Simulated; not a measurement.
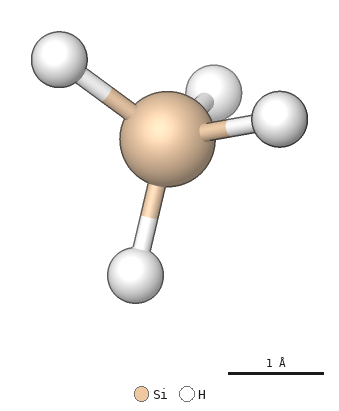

This is the input geometry for a relaxation of SiH₄. A ball-and-stick model, seen at a tilt.

It is one of the separated products of a reaction.

The calculation used RKS PBE0-D4/def2-TZVP.

Input file:
```yaml
crystal:
  periodic: [false, false, false]
  atoms:
    - {symbol: Si, position_ang: [1.003248, 1.044615, -1.074706]}
    - {symbol: H, position_ang: [0.927086, -0.007453, 0.016415]}
    - {symbol: H, position_ang: [-0.263403, 1.804244, -1.091074]}
    - {symbol: H, position_ang: [2.134163, 1.899525, -0.636479]}
    - {symbol: H, position_ang: [1.301725, 0.381646, -2.360798]}
basis:
  gaussian: {orbitals: def2-TZVP}
hamiltonian: {xc: pbe0, dispersion: d4}
relax: {f_tol: 0.005, max_steps: 200}
```

Run as
```bash
dft run in.yaml --threads 4 --pin off --events-out ev --progress --plain --max-ram 9574MiB
```

Question: Where does the relaxation end?

Answer: The atom that moves furthest after the best rigid fit is Si1 (0.053 Å). By element the largest moves are Si 0.053 Å, H 0.051 Å. Some distances before and after: Si1–H2 1.518 → 1.485 Å, Si1–H3 1.477 → 1.485 Å. Bond angles that change, for instance: H2–Si1–H4 103.0° → 109.5°, H3–Si1–H5 113.2° → 109.5°. After 4 geometry steps the energy has fallen by 0.87 kcal/mol. The largest force component goes from 0.95 to under 0.0001 eV/Å.

Final geometry:

```xyz
5

Si    1.0206    1.0245   -1.0293
H     0.8955   -0.0338    0.0045
H    -0.2448    1.7979   -1.1014
H     2.1376    1.9353   -0.6727
H     1.2939    0.3987   -2.3477
```

The end point in the same view:

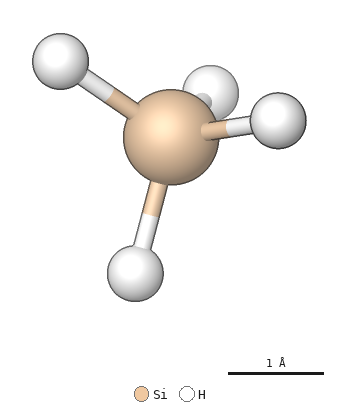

Run time: the PBE0-D4/def2-TZVP relaxation behind this (5 atoms in its input) needed 3.2 s of wall time on 4 threads of Intel Xeon at 2.5 GHz. The host was shared, and the program was a development build.
